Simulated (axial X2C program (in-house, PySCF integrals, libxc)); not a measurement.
**Relativistic diatomic calculation for AuCa**

- system: AuCa, single determinant with Ω = 3/2 (not the lowest found).
- method: PBE0, two-component X2C with atomic mean-field Coulomb and Gaunt terms, Au dyall-cv3z, Ca dyall-cv3z (cores contracted) (axial X2C program (in-house, PySCF integrals, libxc))

**Input**
```
{"zs": [79, 20], "q": 0, "bas": ["dyall-cv3z", "dyall-cv3z"], "levels": ["PBE0", "HF", "BHandHLYP"], "cc": true, "r0": 2.95, "thr": -1.0, "nmax": 90, "npts": 10, "nst": 2, "ntry": 6}
```

The line is the task of a batch: nuclear charges, charge, bases, the levels to run, a first guess of the distance and further settings. This report covers PBE0 with spin-orbit coupling. The log is that of the reference distance 2.654 Å, started from orbitals converged before.

Hardware: 1 thread of Intel Xeon (Sapphire Rapids), 10 GiB of memory available, shared host.

Launched within a batch (the task file carries these settings):
```bash
python <driver script> task.json out
```

**Log**
```
two-component X2C + atomic mean field  PBE0
basis functions 283  fitting functions 1194  grid points 5803
iter        total energy     max residual
   1     -19697.200032792     2.08e-05
   2     -19697.200032891     1.52e-05
   3     -19697.200032927     1.24e-05
   4     -19697.200032979     9.47e-06
   5     -19697.200033022     3.68e-06
   6     -19697.200033026     2.85e-07
   7     -19697.200033027     2.05e-07
converged
one-electron -27610.12945062  Coulomb 8021.50239506  exact exchange -99.85949770  xc functional -305.93468704  nuclear repulsion 315.03390854  atomic mean-field constant -17.81270127
```

**The points of the curve**

```tsv
R (Å)	E (hartree)	dipole (D; origin at the first atom, positive when the second is positive)	highest filled (eV)	lowest empty (eV)
2.495	−19697.198224	1.91	−2.56	−3.07
2.574	−19697.199840	1.98	−2.56	−3.05
2.654	−19697.200033	2.19	−2.57	−3.05
2.747	−19697.198833	2.52	−2.59	−3.05
2.840	−19697.196473	2.88	−2.62	−3.07
```

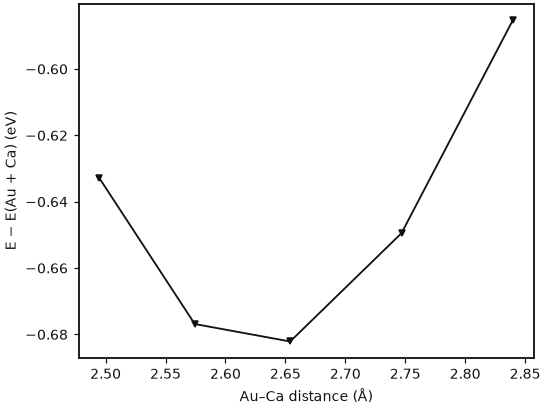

Energy at 5 bond lengths, for one set of occupations held fixed; the line joins the points. A polynomial of degree 3 through 5 points gives rₑ = 2.625 Å, ωₑ = 207.6 cm⁻¹ and Bₑ = 0.07362 cm⁻¹. The minimum lies 0.68 eV below Au + Ca, each computed as one determinant at the same level.

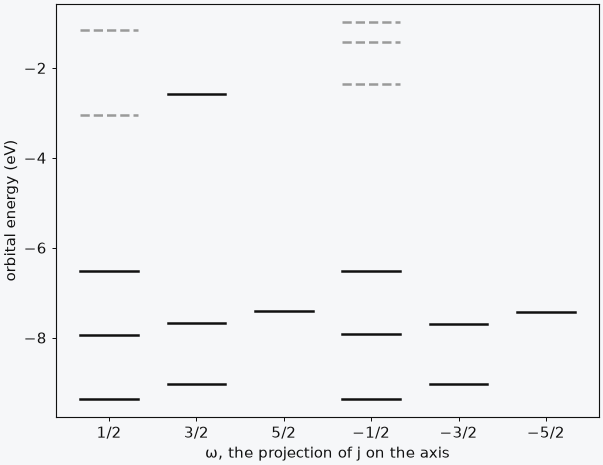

Orbital energies near the frontier at 2.65 Å, filled (solid) and empty (dashed). The highest filled spinor (3/2; 68 % Ca p, 30 % Ca d) lies at −2.57 eV, the lowest empty one (1/2; 47 % Ca s, 29 % Ca p) at −3.05 eV.

**Summary**

| quantity | value |
| --- | --- |
| outcome | converged |
| bond length rₑ | 2.625 Å |
| ωₑ | 207.6 cm⁻¹ |
| energy at the minimum | −19697.20011 hartree |
| depth below the fragments | 0.68 eV |
| wall time | 11 s |

**Remarks**

Caveats: 5 of the 10 points asked for were kept; at every distance an empty level lies below a filled one, since the occupations are held fixed.
